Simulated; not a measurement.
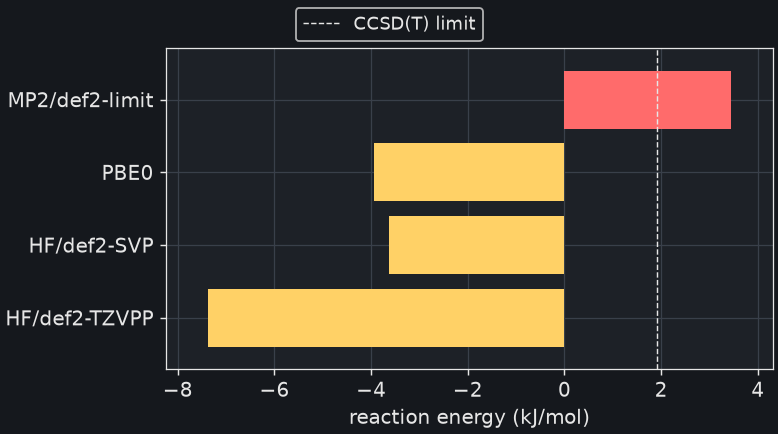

Electronic reaction energy of CH₄Cl₂InN (C[NH][In]([Cl])[Cl]) + NH₃ (N) → InNH₂Cl₂ ([NH2][In]([Cl])[Cl]) + CH₅N (CN) (SMILES in brackets) at several levels (functionals in def2-TZVPP unless a basis is named), isolated molecules at PBE0-D4 triple-zeta geometries, minima by their frequencies, no zero-point or thermal terms. The line is frozen-core CCSD(T) at the basis limit (MP2 extrapolated from triple and quadruple zeta, plus CCSD(T) less MP2 in a smaller set). The distance of HF/def2-SVP to the limit includes basis error. Core potentials past Kr.

Q: What range do the values span, the line included?

A: From −7.4 kJ/mol (HF/def2-TZVPP) to 3.4 kJ/mol (MP2/def2-limit).

Q: Give the values.

A:
```csv
level,kJ/mol,less CCSD(T) limit
MP2/def2-limit,3.4,1.5
PBE0,−3.9,−5.8
HF/def2-SVP,−3.6,−5.5
HF/def2-TZVPP,−7.4,−9.3
CCSD(T) limit,1.9,0.0
```

Note: outer-core shells are correlated without core-valence functions, which makes the correlated values less sure; spin-orbit coupling is left out, and with In it can shift these values; one conformer of each flexible molecule.
